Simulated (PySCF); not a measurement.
Input file:

```
{"job": {"kind": "epr", "basis": "pcH-1"}, "charge": 0, "multiplicity": 2}
F      2.962254    -1.445588    -0.664249
Si     1.832749    -0.386185    -0.281388
N      0.361350    -1.101195    -0.331140
C     -0.877667    -0.711662    -0.109411
C     -1.206100     0.674337     0.293084
F     -2.509524     0.882642     0.473440
F     -0.583960     1.046746     1.446717
F     -0.779844     1.598977    -0.612600
H      2.493029     0.861731    -0.016000
H     -1.683404    -1.415149    -0.220979
```

Run with:

```sh
OMP_NUM_THREADS=1 python probes_run.py task.json out
```

Geometry: GFN2-xTB.

Theory: UKS B3LYP, pcH-1 on C F H N Si, non-relativistic, mean-field spin-orbit, GIAO (PySCF).

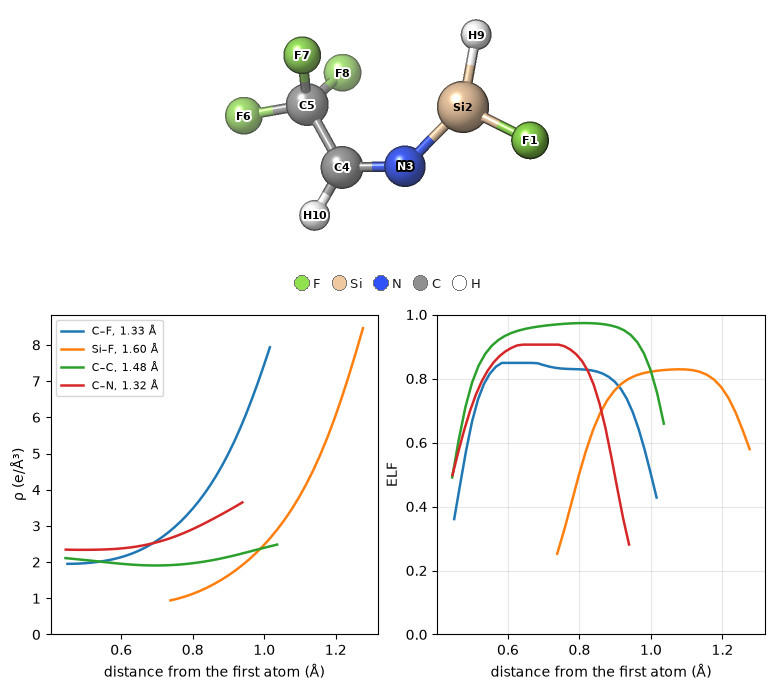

C2H2F4NSi (SMILES F[SiH]/N=C\C(F)(F)F) (doublet). Electron density and ELF along straight lines between neighbouring atoms. The curves leave out the atomic cores. The structure is drawn too.

> What can be read from the curves?

C–F (1.33 Å): ρ is about 2.4 e/Å³ halfway; the ELF peaks at about 0.85 between the atoms, as expected for a polar covalent bond.
Si–F (1.60 Å): ρ at the midpoint is about 1.1 e/Å³; the ELF peaks at about 0.85 in the valence shell of F, 0.5 Å from its nucleus, and is about 0.50 at the midpoint.
C–C (1.48 Å): the density is about 1.9 e/Å³ at the midpoint; the ELF peaks at about 1 between the atoms; a shared electron pair.
C–N (1.32 Å): ρ is about 2.5 e/Å³ halfway; the ELF peaks at about 0.90 between the atoms: localised, covalent bonding.

Run time: the PySCF run behind this (10 atoms in its input) took 67 s of wall time on one thread of Arm Neoverse V1, with a peak memory of 0.79 GiB. The host was shared with other jobs, which can slow a run.
